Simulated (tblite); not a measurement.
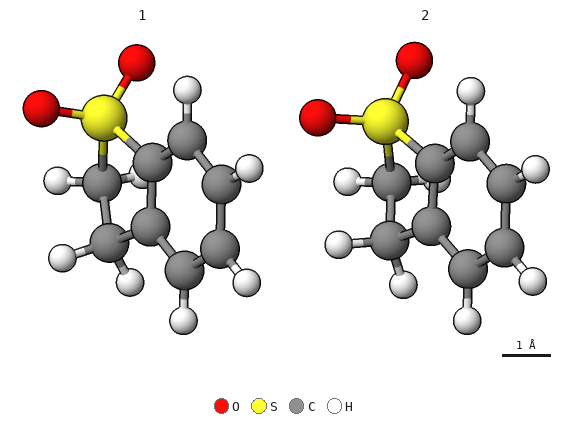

Two geometries of C₈H₈O₂S, drawn at one scale. One is the start of a relaxation, the other its converged end. The picture is a ball-and-stick view, seen from a free direction.

The calculation used GFN2-xTB geometry optimisation, gas phase in tblite 0.8.0. 

**Which one is relaxed?**

Structure 1 is the relaxed one. After 57 geometry steps the energy has fallen by 0.369 eV. The atom that moves furthest after the best rigid fit is an H atom (0.32 Å). Largest moves by element: H 0.32 Å, O 0.25 Å, C 0.14 Å, S 0.08 Å. Among the contacts that change: O–S 1.492 → 1.437 Å, C–C 1.455 → 1.506 Å, C–H 1.136 → 1.094 Å, O–S 1.469 → 1.437 Å. Among the angles between lasting bonds that change: S–C–C 97.4° → 103.4°, S–C–H 111.9° → 106.0°, C–C–H 109.3° → 113.9°. Cost: 0.42 s on 2 threads of Intel(R) Xeon(R) 6975P-C, with other jobs on the host.
